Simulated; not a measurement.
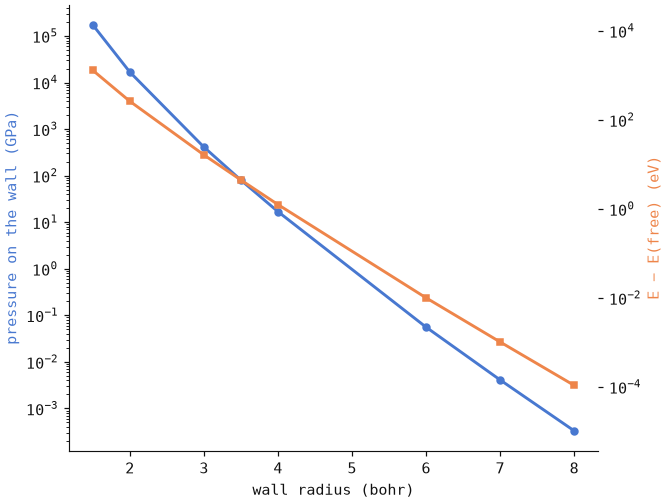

The nobelium ion No²⁺; electrons: [Rn] 5f14. It is put inside a hard spherical wall of varying radius. Method: scalar-relativistic Kohn-Sham, PBE, spin-polarised, spherical densities, point nucleus; computed with the in-house radial solver. The plot shows the pressure on the wall (left axis) and the energy above the free species (right axis).

> How do pressure and energy grow as the wall closes in?

The pressure grows from 0.00033 GPa at 8 bohr through 17 GPa at 4 bohr to 170000 GPa at 1.5 bohr, and the energy above the free species from 0.000109 eV through 1.26 eV to 1307 eV. The pressure is −dE/dV with V = 4πR³/3.

Run times: 11 timed runs behind this took 0.33 to 0.46 s of wall time each (median 0.41 s), on one thread (processor not recorded).
